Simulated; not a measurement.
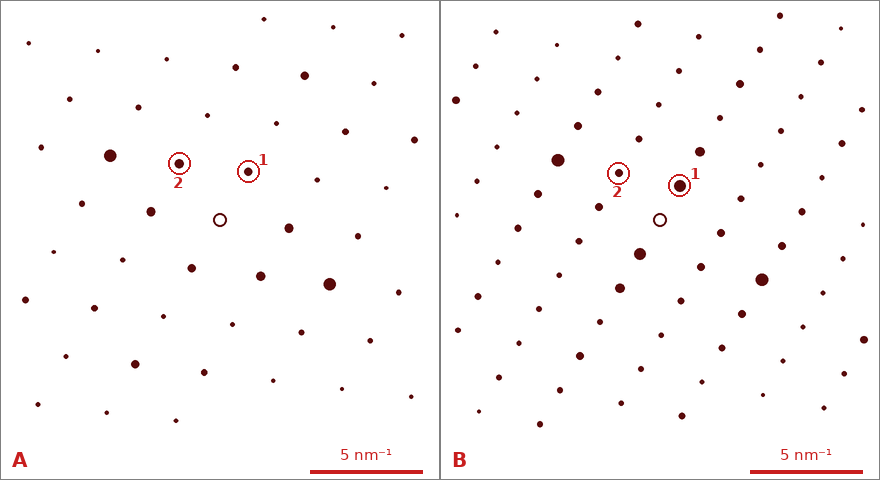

Kinematic electron diffraction patterns (300 kV, B = 0.5 Å², same scale) along [011] of the run's own cell, for the start and the end of one relaxation of Ti2BO6 with DFT, PAW plane waves, pbe. k mesh 6×6×6. The start is a generated model structure, and the relaxation ends in the nearest stationary point of its symmetry, not necessarily the ground state. Spot 1 is 0 -1 1 and spot 2 is 1 -1 1 in both.

Start structure:

```yaml
crystal:
  lattice:
    - [0.00000, 3.51898, 0.00000]
    - [4.57984, -1.75949, 0.00000]
    - [-1.44994, 1.75949, -5.65650]
  atoms:
    - { symbol: B, position: [0.00000, 0.00000, 0.00000] }
    - { symbol: Ti, position: [0.82356, 0.25605, 0.60893] }
    - { symbol: Ti, position: [0.17644, 0.74395, 0.39107] }
    - { symbol: O, position: [0.97718, 0.64608, 0.69172] }
    - { symbol: O, position: [0.02282, 0.35392, 0.30828] }
    - { symbol: O, position: [0.65272, 0.20014, 0.89470] }
    - { symbol: O, position: [0.34728, 0.79986, 0.10530] }
    - { symbol: O, position: [0.28053, 0.15575, 0.59469] }
    - { symbol: O, position: [0.71947, 0.84425, 0.40531] }
```

Which pattern belongs to the start structure, and which to the relaxed one?

A is the start: its cell gives d(1) = 4.007 Å, d(2) = 3.222 Å and an angle of 66.3°. B is the relaxed structure, with d(1) = 5.668 Å (+41.4 %), d(2) = 3.588 Å (+11.4 %) and 71.5°.

Name reflections whose intensity changes strongly on relaxation.

0 2 -2 goes from 1.4 to 34 % of the strongest spot; 0 4 -4 goes from 0.64 to 14 % of the strongest spot; 2 1 -1 goes from 0.43 to 9.5 % of the strongest spot.

What did the relaxation do to the structure and the energy?

The volume changed by +43.2 % to 14.51 Å³ an atom; with the mean shift removed, the atoms moved by up to 0.79 Å relative to the cell; the space group stayed C2/m (No. 12); the free energy fell by 1000 meV an atom. Relaxed cell: a = 3.782 Å, b = 5.975 Å, c = 8.546 Å, α = 134.56°, β = 77.22°, γ = 108.45°.

Cost: the run behind this (9 atoms in its input) needed 9 min (wall time) on 2 threads (processor not recorded). Command: `dft run input.yaml --threads 2 --pin off --max-ram 3584MiB --backend cpu --events-out ev --progress --plain --runs-dir out`. The program was a development build.
